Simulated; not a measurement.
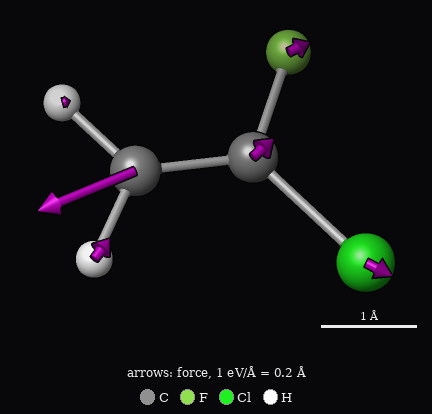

Starting geometry of C₂H₂ClF with the computed forces as purple arrows. Style: ball-and-stick. Shown at a tilt.

The run prepares the start of a later molecular dynamics calculation, from a guessed geometry.

These are results of an electronic-structure code, RKS r2SCAN-D4/6-31G*, not measurements. (no spin polarisation; force threshold 0.02 eV/Å; at most 40 steps)

Is this structure relaxed? If not, where do the atoms go?

It isn't relaxed: the largest force vector, on a C atom, is 5.89 eV/Å. The final displacements follow the starting forces only in part (cosine between the two patterns 0.70). The energy falls by 0.289 eV in 4 accepted moves (5 points after the start). The largest force component goes from 4.3 to 0.0077 eV/Å. The line search rejected the trial step at point 3 of the run, counted from 0. The atom that moves furthest after the best rigid fit is a C atom (0.084 Å). Largest moves by element: C 0.084 Å, F 0.064 Å, Cl 0.054 Å, H 0.029 Å. Near-neighbour distances that change, for instance: C–Cl 1.669 → 1.731 Å, C–H 1.134 → 1.082 Å, C–C 1.275 → 1.327 Å, C–F 1.322 → 1.332 Å. Among the angles between lasting bonds that change: H–C–H 112.6° → 120.1°, F–C–Cl 117.5° → 111.6°, C–C–F 117.8° → 123.1°.

Time and hardware: the r2SCAN-D4/6-31G* relaxation behind this (6 atoms in its input) took 6 s (wall time) on one thread of Intel Xeon 6975P-C (Granite Rapids). The command was `dft run input.yaml --threads 1 --pin off --max-ram 2048MiB --backend cpu --events-out ev --progress --plain --runs-dir out`. The host was shared, and the program was a development build.
